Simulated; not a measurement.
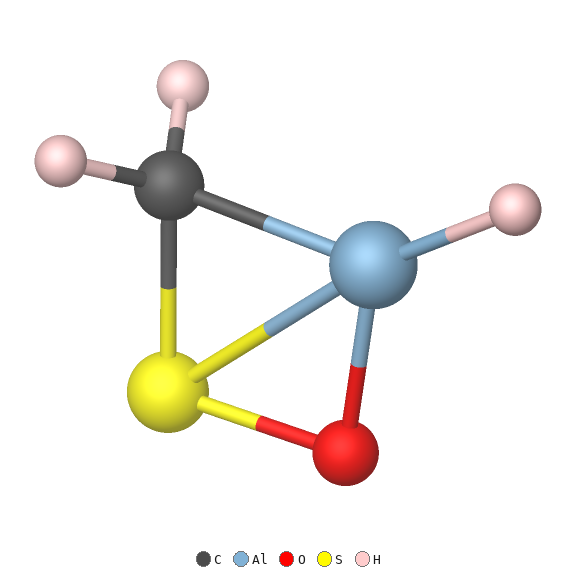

The computed structure is the end point of a PBE0-D4/def2-TZVP optimisation. No frequency run is at hand to confirm it as a minimum. Level of theory: RKS PBE0-D4/def2-TZVPP.

What does the calculation give?

The species is CH₃AlOS.
- HOMO energy (Kohn–Sham orbital): −5.88 eV
- LUMO energy (Kohn–Sham orbital): −1.15 eV
- HOMO–LUMO gap: 4.73 eV
- dispersion correction: −12.8 kJ/mol

Timing: the PBE0-D4/def2-TZVPP run behind this (7 atoms in its input) took 3.1 s of wall time on 2 threads of Arm Neoverse V2. The host was shared with other jobs. The program was a development build.
